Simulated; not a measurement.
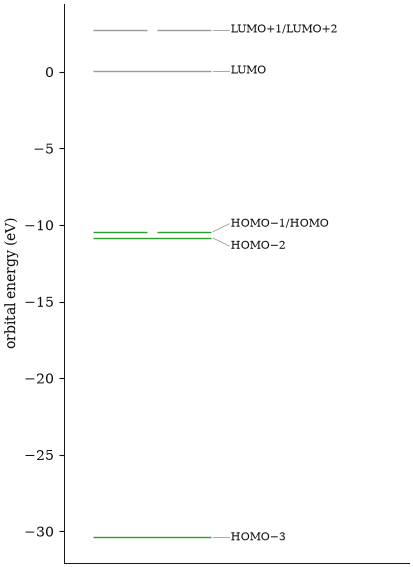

Kohn-Sham orbital energies near the frontier, ωB97X-V/def2-TZVPP, at a PBE0-D4/def2-TZVP geometry (a minimum by its frequencies), isolated molecule; empty levels in grey, levels within 0.03 eV side by side.

Question: Which molecule has this level scheme?
A. C₆H₅NO₃, SMILES O=[N+]([O-])c1ccccc1O
B. LiF, singlet
C. C₂H₁₁GaSi₂, SMILES C[SiH2][CH2][GaH][SiH3], singlet

Answer: B. HOMO −10.44 eV, LUMO 0.08 eV, separation 10.52 eV.

Note: empty levels above zero depend strongly on the basis.

Run times: 6 timed runs behind this took 1.3 s to 8 min of wall time each (median 18 s), on 2 threads of AMD EPYC 7R13, plus one NVIDIA H100 GPU for 4 of the runs. Shared hosts and GPUs; development build.
